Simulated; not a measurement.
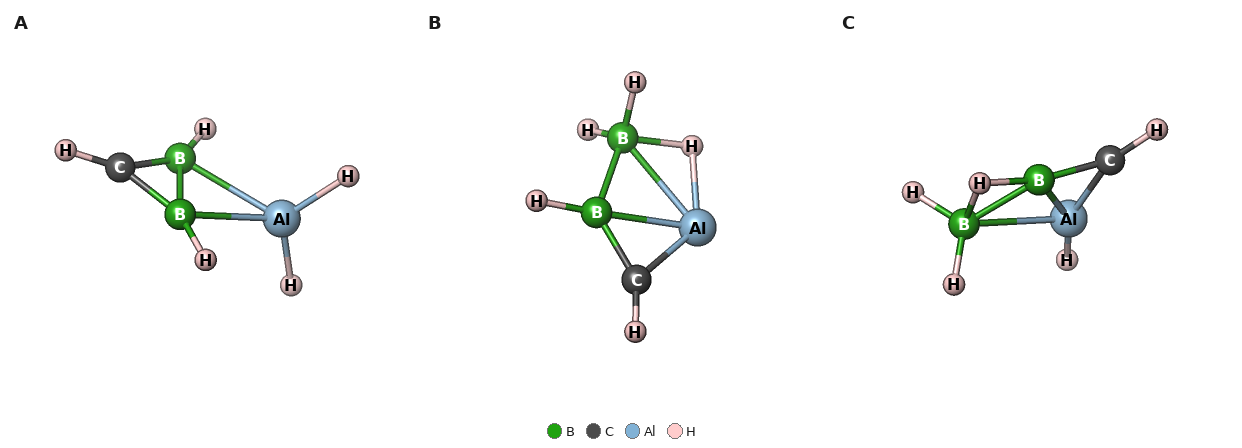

3 stationary structures of one formula. Geometries: PBE-D4/def2-SVP. Electronic energies: PBE-D4/def2-SVP, without zero-point energy. No frequency run is at hand to confirm each as a minimum. Each is one conformer, not always the lowest.

### Rank them by energy, lowest first.

A is lowest; C lies 16.2 kcal/mol above it, B lies 26.5 kcal/mol above it.

Run times: 3 timed runs behind this (inputs of 9 atoms) took 17 to 21 s of wall time each, on 2 threads of Arm Neoverse V1. The hosts were shared, so the times are rough. The program was a development build.
